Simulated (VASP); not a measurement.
## Run report: Mg, geometry relaxation

- system: Mg (Pm-3m, 3 atoms in the cell)
- method: Kohn-Sham DFT of a periodic cell, PBE, VASP PAW PBE potentials, recommended, no spin polarisation (VASP 6.6.1)

The structure was built on a prototype by a generator; it need not be a known phase. It belongs to a series of runs on one base structure; here: strain = 0.0.

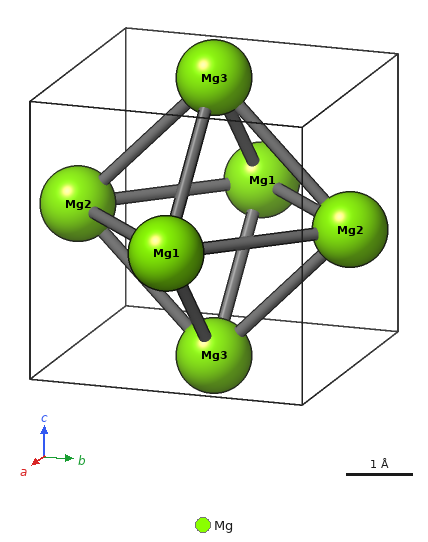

Figure 1. The input geometry (ball-and-stick view of the cell of the calculation, seen slightly off an axis; atoms are numbered from 1 in the order of the input).

### INCAR
```
  ALGO = Fast
  EDIFF = 1E-6
  EDIFFG = -0.005
  ENCUT = 520
  GGA = PE
  IBRION = 2
  ISIF = 2
  ISMEAR = -1
  LASPH = T
  LCHARG = F
  LREAL = F
  LWAVE = F
  NELM = 80
  NSW = 40
  PREC = Accurate
  SIGMA = 0.05
```

### KPOINTS
```
k-points
0
Gamma
  6 6 6
```

### POSCAR
```
Mg
1.0
    4.3904300000      0.0000000000      0.0000000000
    0.0000000000      4.3904300000      0.0000000000
    0.0000000000      0.0000000000      4.3904300000
Mg
3
Direct
    0.0000000000      0.5000000000      0.5000000000
    0.5000000000      0.0000000000      0.5000000000
    0.5000000000      0.5000000000      0.0000000000
```

Launch command:
```bash
cat potpaw_PBE.64/Mg/POTCAR > POTCAR
mpirun -np 1 vasp_std > vasp.out
```

### OSZICAR
```
N       E                     dE             d eps       ncg     rms          rms(c)
DAV:   1     0.332840836799E+01    0.33284E+01   -0.18218E+03   280   0.600E+02
DAV:   2    -0.353260559020E+01   -0.68610E+01   -0.66238E+01   385   0.413E+01
DAV:   3    -0.359021940640E+01   -0.57614E-01   -0.56392E-01   378   0.555E+00
DAV:   4    -0.359078947135E+01   -0.57006E-03   -0.56635E-03   371   0.354E-01
DAV:   5    -0.359079658105E+01   -0.71097E-05   -0.71089E-05   357   0.303E-02    0.106E+00
RMM:   6    -0.357293521234E+01    0.17861E-01   -0.66887E-03   280   0.490E-01    0.663E-01
RMM:   7    -0.356030149539E+01    0.12634E-01   -0.16857E-02   280   0.813E-01    0.595E-02
RMM:   8    -0.355992000633E+01    0.38149E-03   -0.78775E-04   280   0.200E-01    0.974E-03
RMM:   9    -0.355992254050E+01   -0.25342E-05   -0.52832E-05   280   0.669E-02    0.583E-03
RMM:  10    -0.355992737919E+01   -0.48387E-05   -0.74997E-06   276   0.230E-02    0.127E-03
RMM:  11    -0.355992698818E+01    0.39102E-06   -0.14621E-06   191   0.993E-03
   1 F= -.35599270E+01 E0= -.35495611E+01  d E =-.355993E+01
```

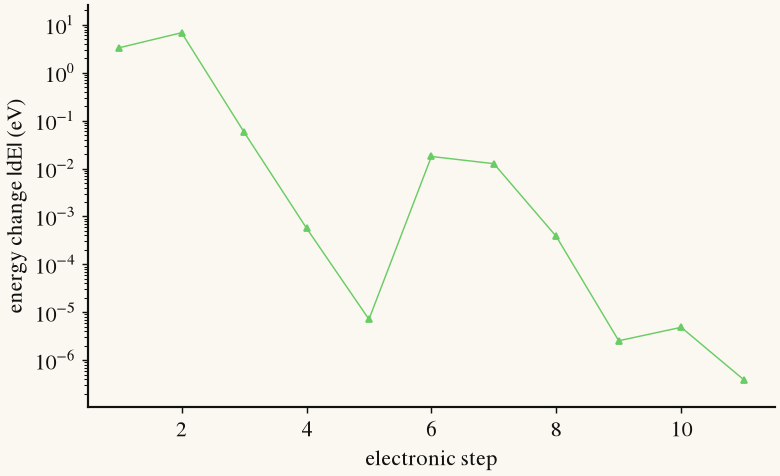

Figure 2. Convergence of the self-consistent field: energy change |dE| against the electronic step. It takes 11 electronic steps. The density is held fixed in the first few steps, and dE rises again when its update begins.

### Parts of OUTCAR
```
EDIFF = 1E-6
   EDIFFG = -0.005
   ENCUT = 520
   GGA = PE
   IBRION = 2
   ISIF = 2
   ISMEAR = -1
   LASPH = T
   LREAL = F
   NELM = 80
   NSW = 40
   PREC = Accurate

 ion  position               nearest neighbor table
   1  0.000  0.500  0.500-   2 3.10   3 3.10   3 3.10   2 3.10   2 3.10   3 3.10   3 3.10   2 3.10

   2  0.500  0.000  0.500-   1 3.10   3 3.10   3 3.10   1 3.10   3 3.10   3 3.10   1 3.10   1 3.10

   3  0.500  0.500  0.000-   1 3.10   2 3.10   1 3.10   2 3.10   2 3.10   2 3.10   1 3.10   1 3.10

  LATTYP: Found a simple cubic cell.
 ALAT       =     4.3904300000

  Lattice vectors:

 A1 = (   4.3904300000,   0.0000000000,   0.0000000000)
 A2 = (   0.0000000000,   4.3904300000,   0.0000000000)
 A3 = (   0.0000000000,   0.0000000000,   4.3904300000)

Analysis of symmetry for initial positions (statically):
=====================================================================
 Subroutine PRICEL returns:
 Original cell was already a primitive cell.

 Routine SETGRP: Setting up the symmetry group for a
 simple cubic supercell.

 Subroutine GETGRP returns: Found 48 space group operations
 (whereof 48 operations were pure point group operations)
 out of a pool of 48 trial point group operations.

The static configuration has the point symmetry O_h .

Analysis of symmetry for dynamics (positions and initial velocities):
=====================================================================
 Subroutine PRICEL returns:
 Original cell was already a primitive cell.

 Routine SETGRP: Setting up the symmetry group for a
 simple cubic supercell.

 Subroutine GETGRP returns: Found 48 space group operations
 (whereof 48 operations were pure point group operations)
 out of a pool of 48 trial point group operations.

The dynamic configuration has the point symmetry O_h .

 Subroutine INISYM returns: Found 48 space group operations
 (whereof 48 operations are pure point group operations),
 and found     1 'primitive' translations

----------------------------------------------------------------------------------------

                                     Primitive cell

  volume of cell :      84.6294

  direct lattice vectors                    reciprocal lattice vectors
     4.390430000  0.000000000  0.000000000     0.227768123  0.000000000  0.000000000
     0.000000000  4.390430000  0.000000000     0.000000000  0.227768123  0.000000000
     0.000000000  0.000000000  4.390430000     0.000000000  0.000000000  0.227768123

  length of vectors
     4.390430000  4.390430000  4.390430000     0.227768123  0.227768123  0.227768123

  position of ions in fractional coordinates (direct lattice)
     0.000000000  0.500000000  0.500000000
     0.500000000  0.000000000  0.500000000
     0.500000000  0.500000000  0.000000000

  ion indices of the primitive-cell ions
   primitive index   ion index
                 1           1
                 2           2
                 3           3

----------------------------------------------------------------------------------------

 KPOINTS: k-points

Automatic generation of k-mesh.
 Grid dimensions read from file:
 generate k-points for:    6    6    6

 Generating k-lattice:

  Cartesian coordinates                     Fractional coordinates (reciprocal lattice)
     0.037961354  0.000000000  0.000000000     0.166666667  0.000000000  0.000000000
     0.000000000  0.037961354  0.000000000     0.000000000  0.166666667  0.000000000
     0.000000000  0.000000000  0.037961354     0.000000000  0.000000000  0.166666667

  Length of vectors
     0.037961354  0.037961354  0.037961354

  Shift w.r.t. Gamma in fractional coordinates (k-lattice)
     0.000000000  0.000000000  0.000000000

 Subroutine IBZKPT returns following result:
 ===========================================

 Found     20 irreducible k-points:

 Following reciprocal coordinates:
            Coordinates               Weight
  0.000000  0.000000  0.000000      1.000000
  0.166667  0.000000  0.000000      6.000000
  0.333333  0.000000  0.000000      6.000000
  0.500000  0.000000  0.000000      3.000000
  0.166667  0.166667  0.000000     12.000000
  0.333333  0.166667  0.000000     24.000000
  0.500000  0.166667  0.000000     12.000000
  0.333333  0.333333  0.000000     12.000000
  0.500000  0.333333  0.000000     12.000000
  0.500000  0.500000  0.000000      3.000000
  0.166667  0.166667  0.166667      8.000000
  0.333333  0.166667  0.166667     24.000000
  0.500000  0.166667  0.166667     12.000000
  0.333333  0.333333  0.166667     24.000000
  0.500000  0.333333  0.166667     24.000000
  0.500000  0.500000  0.166667      6.000000
  0.333333  0.333333  0.333333      8.000000
  0.500000  0.333333  0.333333     12.000000
  0.500000  0.500000  0.333333      6.000000
  0.500000  0.500000  0.500000      1.000000
   k-points           NKPTS =     20   k-points in BZ     NKDIM =     20   number of bands    NBANDS=      7
   number of dos      NEDOS =    301   number of ions     NIONS =      3
   total plane-waves  NPLWV =  46656
   dimension x,y,z NGX =    36 NGY =   36 NGZ =   36
   dimension x,y,z NGXF=    72 NGYF=   72 NGZF=   72
   ions per type =               3
   NGX,Y,Z   is equivalent  to a cutoff of  13.63, 13.63, 13.63 a.u.
   NGXF,Y,Z  is equivalent  to a cutoff of  27.26, 27.26, 27.26 a.u.
 SYSTEM =  unknown system
   PREC   = accura    normal or accurate (medium, high low for compatibility)
   ISTART =      0    job   : 0-new  1-cont  2-samecut
   ICHARG =      2    charge: 1-file 2-atom 10-const
   ISPIN  =      1    spin polarized calculation?
   LNONCOLLINEAR =      F non collinear calculations
   LSORBIT =      F    spin-orbit coupling
   LASPH  =      T    aspherical Exc in radial PAW
   ENCUT  =  520.0 eV  38.22 Ry    6.18 a.u.   8.16  8.16  8.16*2*pi/ulx,y,z
   NELM   =     80;   NELMIN=  2; NELMDL= -5     # of ELM steps
   EDIFF  = 0.1E-05   stopping-criterion for ELM
   LREAL  =      F    real-space projection
   EDIFFG = -.5E-02   stopping-criterion for IOM
   NSW    =     40    number of steps for IOM
   IBRION =      2    ionic relax: 0-MD 1-quasi-New 2-CG
   NFREE  =      1    steps in history (QN), initial steepest desc. (CG)
   ISIF   =      2    stress and relaxation
   ISYM   =      2    0-nonsym 1-usesym 2-fastsym
   POTIM  = 0.5000    time-step for ionic-motion
   TEBEG  =    0.0;   TEEND  =   0.0 temperature during run
   PSTRESS=    0.0 pullay stress
   NELECT =       6.0000    total number of electrons
   NUPDOWN=      -1.0000    fix difference up-down
   EMIN   =  10.00;   EMAX   =-10.00  energy-range for DOS
   EFERMI =   0.00;   METHOD = LEGACY
   ISMEAR =    -1;   SIGMA  =   0.05  broadening in eV -4-tet -1-fermi 0-gaus
   EFERMI_NEDOS =   21; number of points for ismear=-14 and -15
   IALGO  =     68    algorithm
   IMIX   =      4    mixing-type and parameters
     AMIX     =   0.40;   BMIX     =  1.00
     AMIX_MAG =   1.60;   BMIX_MAG =  1.00
  volume/ion in A,a.u.               =      28.21       190.37
  Fermi-wavevector in a.u.,A,eV,Ry     =   0.677566  1.280414  6.246374  0.459096
  Thomas-Fermi vector in A             =   1.755212
   LORBIT       =      0    0 simple, 1 ext, 2 COOP (PROOUT), +10 PAW based schemes
   GGA     = PE    functional components
   LHFCALC =     F    Hartree Fock is set to
   AEXX    =    0.0000 exact exchange contribution
   IVDW    =     0    specifies the selected vdW correction
   LEPSILON=     F    determine dielectric tensor
   LRPA    =     F    only Hartree local field effects (RPA)
 conjugate gradient relaxation of ions
 non-spin polarized calculation
 RMM-DIIS sequential band-by-band and
  energy-cutoff  :      520.00
  volume of cell :       84.63
 maximum number of plane-waves:      2301
 NGX is ok and might be reduce to    36
   NGX = 17   NGY = 17   NGZ = 17

 number of electron       6.0000000 magnetization

 Free energy of the ion-electron system (eV)
  ---------------------------------------------------
  ext. energy  EPLUGINS =         0.00000000
  ---------------------------------------------------
  free energy    TOTEN  =        -3.55992699 eV

  energy without entropy =       -3.53919520  energy(sigma->0) =       -3.54956109

 E-fermi :   1.5020     XC(G=0):  -7.7737     alpha+bet : -6.0612

 val. band max:        1.4594239273   @ k =   0.3333   0.1667   0.0000
 cond. band min:       1.5082430044   @ k =   0.5000   0.3333   0.1667
 fundamental gap:      0.0488190771
 Fermi energy:         1.5019668910

 k-point     1 :       0.0000    0.0000    0.0000
  band No.  band energies     occupation
      1      -4.6579      2.00000
      2       2.4289      0.00000
      3       2.4289      0.00000
      4       2.4289      0.00000
      5       3.4811      0.00000
      6       3.4811      0.00000
      7       3.8827      0.00000

 k-point     2 :       0.1667    0.0000    0.0000
  band No.  band energies     occupation
      1      -4.4499      2.00000
      2       0.7037      2.00000
      3       2.6102      0.00000
      4       2.6102      0.00000
      5       3.6902      0.00000
      6       3.9027      0.00000
      7       5.7072      0.00000

 k-point     3 :       0.3333    0.0000    0.0000
  band No.  band energies     occupation
      1      -3.8471      2.00000
      2      -1.0955      2.00000
      3       3.1279      0.00000
      4       3.1279      0.00000
      5       4.2934      0.00000
      6       4.3389      0.00000
      7       5.7759      0.00000

 k-point     4 :       0.5000    0.0000    0.0000
  band No.  band energies     occupation
      1      -3.1931      2.00000
      2      -2.1545      2.00000
      3       3.6386      0.00000
      4       3.6386      0.00000
      5       4.6483      0.00000
      6       4.8816      0.00000
      7       4.8816      0.00000

 k-point     5 :       0.1667    0.1667    0.0000
  band No.  band energies     occupation
      1      -4.2421      2.00000
      2       0.8498      2.00000
      3       0.9478      1.99997
      4       2.7916      0.00000
      5       3.9466      0.00000
      6       5.7074      0.00000
      7       5.8238      0.00000

 [... the levels of 14 k-points are left out ...]

 k-point    20 :       0.5000    0.5000    0.5000
  band No.  band energies     occupation
      1      -0.3039      2.00000
      2       0.8196      2.00000
      3       0.8196      2.00000
      4       0.8196      2.00000
      5       1.3500      1.90861
      6       1.3500      1.90861
      7       1.3500      1.90861

------------------------ aborting loop because EDIFF is reached ----------------------------------------

  FORCE on cell =-STRESS in cart. coord.  units (eV):
  Direction    XX          YY          ZZ          XY          YZ          ZX
  --------------------------------------------------------------------------------------
  -------------------------------------------------------------------------------------
  Total        0.0227777      0.0227777      0.0227777     -0.0000000     -0.0000000      0.0000000
  in kB        0.4312198      0.4312198      0.4312198     -0.0000000     -0.0000000      0.0000000
  external PRESSURE =       0.4312198 kB  Pullay stress =       0.0000000 kB

 VOLUME and BASIS-vectors are now :
 -----------------------------------------------------------------------------
  energy-cutoff  :      520.00
  volume of cell :       84.63
      direct lattice vectors                 reciprocal lattice vectors
     4.390430000  0.000000000  0.000000000     0.227768123  0.000000000  0.000000000
     0.000000000  4.390430000  0.000000000     0.000000000  0.227768123  0.000000000
     0.000000000  0.000000000  4.390430000     0.000000000  0.000000000  0.227768123

 POSITION                                       TOTAL-FORCE (eV/Angst)
 -----------------------------------------------------------------------------------
      0.00000      2.19522      2.19522         0.000000      0.000000      0.000000
      2.19522      0.00000      2.19522         0.000000      0.000000      0.000000
      2.19522      2.19522      0.00000         0.000000      0.000000      0.000000
 -----------------------------------------------------------------------------------
    total drift:                                0.000000      0.000000      0.000000

  FREE ENERGIE OF THE ION-ELECTRON SYSTEM (eV)
  ---------------------------------------------------
  free  energy   TOTEN  =        -3.5599269882 eV

  energy  without entropy=       -3.5391951996  energy(sigma->0) =       -3.54956109

 reached required accuracy - stopping structural energy minimisation
```

### CONTCAR
```
Mg
   1.00000000000000
     4.3904300000000003    0.0000000000000000    0.0000000000000000
     0.0000000000000000    4.3904300000000003    0.0000000000000000
     0.0000000000000000    0.0000000000000000    4.3904300000000003
  Mg
     3
Direct
     0.0000000000000000    0.5000000000000000    0.5000000000000000
     0.5000000000000000    0.0000000000000000    0.5000000000000000
     0.5000000000000000    0.5000000000000000    0.0000000000000000

  0.00000000E+00  0.00000000E+00  0.00000000E+00
  0.00000000E+00  0.00000000E+00  0.00000000E+00
  0.00000000E+00  0.00000000E+00  0.00000000E+00
```

### Results in brief

| quantity | value |
| --- | --- |
| outcome | converged |
| space group (tolerance 0.01 Å) | Pm-3m (221) |
| electrons treated | 6 |
| free energy | −3.5599 eV |
| Fermi energy | 1.502 eV |
| gap on the k-point mesh | none (metallic) |
| pressure | 0.04 GPa |
| final volume | 84.63 Å³ |
| largest force (length of the vector) | under 0.001 eV/Å |
| hardware | 1 thread of Intel Xeon (Granite Rapids), 64 GiB of memory available, shared host |
| wall time | 5.5 s |
| peak memory | 0.19 GiB |
